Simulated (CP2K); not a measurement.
# C4H7F (SMILES C=C(F)CC): MNDOD

Aim: the vertical electron affinity of C4H7F at MNDOD, from 2 runs. 

The calculation is run with CP2K 2026.2.

5 further runs of the same task are left out: 3 that didn't finish, 2 set aside as unsound or not needed.

## (1) The structure to begin with

The species is C4H7F (12 atoms), meant as a singlet with charge 0. SMILES: `C=C(F)CC`. The shape is that of a GFN2-xTB optimisation. This is one conformer, not always the lowest.

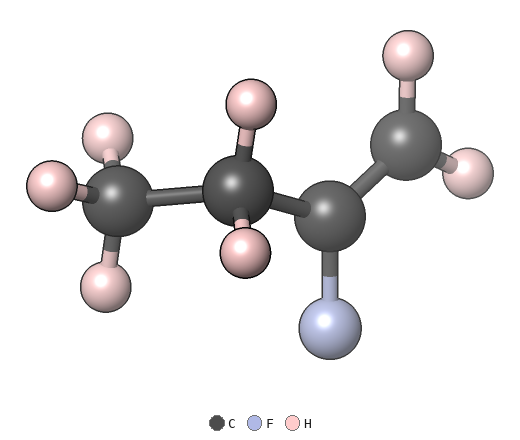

The structure, seen from a chosen angle (carbon dark grey, fluorine light blue, hydrogen pink).

## (2) Energy and gradient at MNDOD

calc.inp

```
&GLOBAL
  PROJECT_NAME calc
  RUN_TYPE ENERGY_FORCE
  PRINT_LEVEL MEDIUM
&END GLOBAL
&FORCE_EVAL
  METHOD QUICKSTEP
  &DFT
    &QS
      METHOD MNDOD
      EPS_DEFAULT 1.0E-10
      &SE
        &COULOMB
          CUTOFF [angstrom] 50
          RC_RANGE [angstrom] 0
        &END COULOMB
        &EXCHANGE
          CUTOFF [angstrom] 50
          RC_RANGE [angstrom] 0
        &END EXCHANGE
      &END SE
    &END QS
    &POISSON
      PERIODIC NONE
      POISSON_SOLVER ANALYTIC
    &END POISSON
    &SCF
      SCF_GUESS ATOMIC
      EPS_SCF 1.0E-06
      MAX_SCF 40
      &OT
        MINIMIZER DIIS
        PRECONDITIONER FULL_ALL
      &END OT
      &OUTER_SCF
        EPS_SCF 1.0E-06
        MAX_SCF 8
      &END OUTER_SCF
    &END SCF
    &PRINT
      &MOMENTS
        PERIODIC F
        REFERENCE COM
        MAX_MOMENT 1
      &END MOMENTS
      &MO_CUBES
        NLUMO 5
        NHOMO -1
        WRITE_CUBE F
      &END MO_CUBES
      &HIRSHFELD OFF
      &END HIRSHFELD
    &END PRINT
  &END DFT
  &SUBSYS
    &CELL
      ABC 12.9 13.9 13.5
      PERIODIC NONE
    &END CELL
    &COORD
      C      6.948115     8.237675     7.960135
      C      6.897365     6.943205     7.712965
      F      7.906785     6.148965     8.150165
      C      5.845665     6.182675     6.973715
      C      6.388695     5.642845     5.648595
      H      6.164645     8.891625     7.628185
      H      7.769035     8.673345     8.500555
      H      5.520975     5.344065     7.595265
      H      4.993215     6.837465     6.795125
      H      6.688395     6.462415     4.999445
      H      7.253655     5.008375     5.826795
      H      5.626865     5.056365     5.141365
    &END COORD
  &END SUBSYS
  &PRINT
    &FORCES ON
    &END FORCES
  &END PRINT
&END FORCE_EVAL
```

Run with:

```console
OMP_NUM_THREADS=1 cp2k.psmp -i calc.inp -o calc.out
```

What it wrote:

```text
CP2K| version string:                                       CP2K version 2026.2
[...]
 GLOBAL| Method name                                                        CP2K
[...]
 GLOBAL| Run type                                                   ENERGY_FORCE
[...]
                             - Atoms:                                         12
[...]
                             - Spherical basis functions:                     27
[...]
 Number of electrons:                                                         30
[...]
     1 OT DIIS     0.15E+00    0.0     0.36514527       -32.8693844868 -3.29E+01
[...]
     8 OT DIIS     0.15E+00    0.0     0.00000020       -40.0596819203 -1.31E-10
  *** SCF run converged in     8 steps ***
  Core-core repulsion energy [eV]:                           2332.33480918104215
  Core Hamiltonian energy [eV]:                             -1732.28794098009303
  Two-electron integral energy [eV]:                        -3380.25250021333022
  Electronic energy [eV]:                                   -3422.41419108675791
  Total energy [eV]:                                        -1090.07938190571576
  Atomic reference energy [eV]:                              1088.30674427004146
  Heat of formation [kcal/mol]:                               -40.87799822484852
[...]
 SE_DIPOLE| Moment [Debye]          1.44439855      -0.93863007       0.73321766
 SE_DIPOLE| Derivative [a.u.]       0.00000000       0.00000000       0.00000000
 *** WARNING in qs_scf_post_se.F:140 :: Printing of MO cube files not ***
 *** implemented for Semi-Empirical method.                           ***
 ENERGY| Total FORCE_EVAL ( QS ) energy [hartree]            -40.059681920336160
 FORCES| Atomic forces [hartree/bohr]
 FORCES|   Atom     x               y               z               |f|
 FORCES|      1 -1.89640706E-04  3.48971857E-02  6.69607401E-03   3.55343065E-02
 FORCES|      2  3.85961331E-02 -5.79446577E-02  1.41042109E-02   7.10364245E-02
 FORCES|      3 -1.36180400E-02  1.47014482E-02 -2.32637087E-03   2.01741318E-02
 FORCES|      4  3.80623611E-03 -5.24239311E-03 -1.32617947E-02   1.47595839E-02
 FORCES|      5 -7.56796112E-03  3.88329989E-03  8.37969290E-03   1.19404065E-02
 FORCES|      6 -6.29469767E-03  1.26685878E-02 -1.54750789E-03   1.42306400E-02
 FORCES|      7  6.26521513E-03  1.15947147E-02  5.67053093E-03   1.43473081E-02
 FORCES|      8 -1.02930457E-02 -1.21816773E-02  8.66390898E-03   1.81494730E-02
 FORCES|      9 -1.66031612E-02  7.30280846E-03 -3.43050086E-03   1.84598025E-02
 FORCES|     10  4.51085393E-03  1.16400201E-02 -1.25828157E-02   1.77247038E-02
 FORCES|     11  1.31275276E-02 -1.20474422E-02 -1.37937877E-03   1.78710809E-02
 FORCES|     12 -1.17394196E-02 -9.27189455E-03 -8.98604895E-03   1.74508188E-02
 FORCES| Sum     5.27355937E-16 -7.49400542E-16  8.32667268E-17
[...]
```

Wall time 2 s (1 thread of Intel Xeon Platinum 8259CL at 2.50GHz (Skylake/Cascade Lake), shared host); peak memory 0.19 GiB.

## (3) The doublet anion

gas.inp

```
&global
  project gas
  run_type ENERGY_FORCE
  print_level MEDIUM
&end global

&force_eval
  method QUICKSTEP
  &dft
    charge -1
    multiplicity 2
    uks T
    &qs
      method MNDOD
      eps_default 1.0E-10
      &se
        &coulomb
          cutoff [angstrom] 50
          rc_range [angstrom] 0
        &end coulomb
        &exchange
          cutoff [angstrom] 50
          rc_range [angstrom] 0
        &end exchange
      &end se
    &end qs
    ! no periodic images
    &poisson
      periodic NONE
      poisson_solver ANALYTIC
    &end poisson
    &scf
      scf_guess ATOMIC
      eps_scf 1.0E-06
      max_scf 50
      &ot
        minimizer DIIS
        preconditioner FULL_ALL
      &end ot
      &outer_scf
        eps_scf 1.0E-06
        max_scf 8
      &end outer_scf
    &end scf
    ! extra output
    &print
      &moments
        periodic F
        reference COM
        max_moment 1
      &end moments
      &mo_cubes
        nlumo 1
        nhomo -1
        write_cube F
      &end mo_cubes
      &hirshfeld OFF
      &end hirshfeld
    &end print
  &end dft
  ! structure
  &subsys
    ! vacuum box
    &cell
      abc 12.9 13.9 13.5
      periodic NONE
    &end cell
    &coord
      C      6.948115     8.237675     7.960135
      C      6.897365     6.943205     7.712965
      F      7.906785     6.148965     8.150165
      C      5.845665     6.182675     6.973715
      C      6.388695     5.642845     5.648595
      H      6.164645     8.891625     7.628185
      H      7.769035     8.673345     8.500555
      H      5.520975     5.344065     7.595265
      H      4.993215     6.837465     6.795125
      H      6.688395     6.462415     4.999445
      H      7.253655     5.008375     5.826795
      H      5.626865     5.056365     5.141365
    &end coord
  &end subsys
  &print
    &forces ON
    &end forces
  &end print
&end force_eval
```

Run with:

```console
OMP_NUM_THREADS=1 cp2k.psmp gas.inp > gas.out
```

What it wrote (excerpt; [...] marks lines left out):

```text
CP2K| version string:                                       CP2K version 2026.2
[...]
 GLOBAL| Method name                                                        CP2K
[...]
 GLOBAL| Run type                                                   ENERGY_FORCE
[...]
                             - Atoms:                                         12
[...]
                             - Spherical basis functions:                     27
[...]
 Number of electrons:                                                         16
[...]
     1 OT DIIS     0.15E+00    0.1     0.17377423       -32.9718354072 -3.30E+01
[...]
    10 OT DIIS     0.15E+00    0.0     0.00000079       -40.0486553257 -2.47E-09
  *** SCF run converged in    10 steps ***
  Core-core repulsion energy [eV]:                           2332.33480918104215
  Core Hamiltonian energy [eV]:                             -1761.86029808280477
  Two-electron integral energy [eV]:                        -3320.50768821143356
  Electronic energy [eV]:                                   -3422.11414218852133
  Total energy [eV]:                                        -1089.77933300747918
  Atomic reference energy [eV]:                              1088.30674427004146
  Heat of formation [kcal/mol]:                               -33.95870570693998
[...]
 SE_DIPOLE| Moment [Debye]          1.32698622       2.66159524       2.49963937
 SE_DIPOLE| Derivative [a.u.]       0.00000000       0.00000000       0.00000000
 *** WARNING in qs_scf_post_se.F:140 :: Printing of MO cube files not ***
 *** implemented for Semi-Empirical method.                           ***
 ENERGY| Total FORCE_EVAL ( QS ) energy [hartree]            -40.048655325865390
[...]
```

It took 2.9 s on 1 thread of Intel Xeon Platinum 8259CL at 2.50GHz (Skylake/Cascade Lake), shared host; peak memory 0.19 GiB.

## (4) Results

At MNDOD:

| quantity | value |
| --- | --- |
| singlet C4H7F: total energy | -40.05968 Eh |
| singlet C4H7F: dipole moment | 1.87 D |
| singlet C4H7F: heat of formation at this unrelaxed shape | -40.9 kcal/mol |
| singlet C4H7F: largest force on an atom | 3.653 eV/Å |
| doublet anion: total energy | -40.04866 Eh |
| doublet anion: heat of formation at this unrelaxed shape | -34.0 kcal/mol |
| doublet anion: largest force on an atom | 5.923 eV/Å |
| vertical electron affinity (to the doublet anion) | -0.300 eV |

What this shows: The anion lies 0.30 eV (29.0 kJ/mol) above the neutral: the electron isn't bound at this level. The largest force (singlet C4H7F) is 3.65 eV/Å: the shape isn't a stationary point for this species at this level.
